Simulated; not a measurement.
# FH7Si2: the cost of one run

All numbers below are computed with an electronic-structure code (RHF/def2-SVP).

## Step 1: Starting point

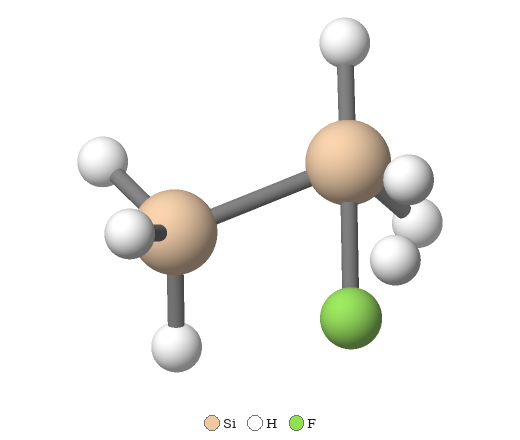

The starting structure, seen from a free direction (silicon light orange, hydrogen white, fluorine green).

Structure file:

```xyz
10

Si    0.0000    0.0000    0.0000
H     0.0000    0.0000    1.8100
H     1.3768    0.0000   -0.4862
Si   -1.0456    1.8115   -0.7393
H    -2.4302    1.4780   -1.0607
H    -1.0215    2.8436    0.2931
H    -0.3743    2.3069   -1.9374
H    -0.6877   -1.1914   -0.4862
F    -1.7936    0.0057    0.5960
H    -0.9735    0.0031    1.6930
```

## Step 2: Pulling towards end A

Springs on the bonds that form and break draw the guess towards this end; the thresholds are loose.

input.yaml

```yaml
crystal:
  periodic: [false, false, false]
  atoms:
    - { symbol: Si, position_ang: [0.0, 0.0, 0.0] }
    - { symbol: H, position_ang: [0.0, 0.0, 1.81] }
    - { symbol: H, position_ang: [1.3768, 0.0, -0.4862] }
    - { symbol: Si, position_ang: [-1.0456, 1.8115, -0.7393] }
    - { symbol: H, position_ang: [-2.4302, 1.478, -1.0607] }
    - { symbol: H, position_ang: [-1.0215, 2.8436, 0.2931] }
    - { symbol: H, position_ang: [-0.3743, 2.3069, -1.9374] }
    - { symbol: H, position_ang: [-0.6877, -1.1914, -0.4862] }
    - { symbol: F, position_ang: [-1.7936, 0.0057, 0.596] }
    - { symbol: H, position_ang: [-0.9735, 0.0031, 1.693] }
basis:
  gaussian: { orbitals: def2-SVP }
hamiltonian:
  xc: hf
relax:
  f_tol: 0.15
  max_steps: 25
  restrain:
    - { distance: [0, 8], at: 2.79, k: 30.0 }
    - { distance: [9, 1], at: 1.86, k: 30.0 }
    - { distance: [0, 1], at: 1.46, k: 30.0 }
    - { distance: [9, 8], at: 0.92, k: 30.0 }
```

The run is started by

```sh
$ dft run input.yaml --threads 1 --pin off --max-ram 2048MiB --backend cpu --events-out ev --progress --plain --runs-dir out
```

**Question.** How long does this run take on 1 thread of Arm Neoverse V2, shared host, and how much memory does it need?

About 9.3 s, with a peak of 0.15 GiB.
